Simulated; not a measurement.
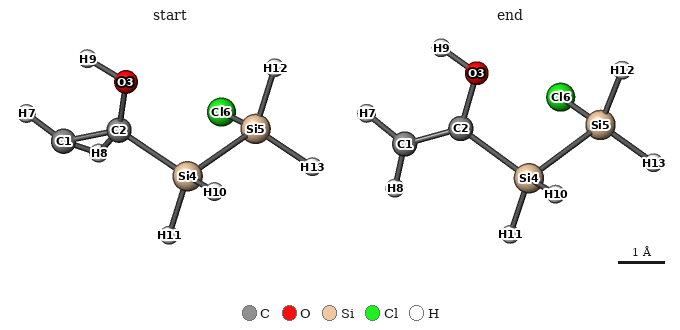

The structure of C2H7ClOSi2 before (left) and after (right) a relaxation, at one scale.

A ball-and-stick model, seen at a tilt.

The run was meant to prepare an end point of a later path (hydrogen shift) calculation, from a guessed geometry; whether the relaxed structure still is that end point isn't judged here.

Computed with RKS B3LYP-D4/6-31G* in the program.

Input file:
```yaml
crystal:
  periodic: [false, false, false]
  atoms:
    - { symbol: C, position_ang: [0.3357, -2.1721, 0.257] }
    - { symbol: C, position_ang: [0.7629, -0.8974, 0.0209] }
    - { symbol: O, position_ang: [1.9338, -0.489, 0.5676] }
    - { symbol: Si, position_ang: [-0.0334, 0.3675, -1.0579] }
    - { symbol: Si, position_ang: [-1.0233, 2.0096, 0.2314] }
    - { symbol: Cl, position_ang: [-2.4408, 1.2776, 1.5291] }
    - { symbol: H, position_ang: [0.8367, -2.842, 0.8742] }
    - { symbol: H, position_ang: [-0.15845, -1.47969, 0.03272] }
    - { symbol: H, position_ang: [2.3532, -1.2152, 1.1256] }
    - { symbol: H, position_ang: [0.8571, 0.9286, -2.0159] }
    - { symbol: H, position_ang: [-1.1795, -0.3367, -1.8182] }
    - { symbol: H, position_ang: [0.0024, 2.7312, 1.1034] }
    - { symbol: H, position_ang: [-1.7736, 3.0556, -0.6067] }
basis:
  gaussian: { orbitals: "6-31G*" }
hamiltonian:
  xc: b3lyp
  dispersion: d4
relax:
  f_tol: 0.02
  max_steps: 50
```

Launched with:
```bash
dft run input.yaml --threads 2 --pin off --max-ram 3072MiB --backend cpu --events-out ev --progress --plain --runs-dir out
```

Question: Describe what moved and what it gained.

Answer: The largest move after the best rigid fit is that of H8, 1.24 Å. Largest moves by element: H 1.24 Å, O 0.45 Å, Cl 0.37 Å, C 0.18 Å, Si 0.16 Å. Some distances before and after: C2–H8 1.090 → 2.112 Å, Si4–H8 2.149 → 3.029 Å, C1–H8 0.880 → 1.083 Å, Si4–H10 1.423 → 1.490 Å. Bonds break: C2–H8 (1.09 → 2.11 Å). Among the angles between lasting bonds that change: C2–C1–H8 52.9° → 121.0°, H7–C1–H8 158.3° → 116.9°, C1–C2–O3 118.8° → 124.3°. After 17 geometry steps the energy has fallen by 149.6 kcal/mol. Largest force component: 17 eV/Å at the start, 0.019 eV/Å at the end. The run took 91 s on 2 threads of Arm Neoverse V1, with other jobs on the host, peak memory 0.3 GiB.
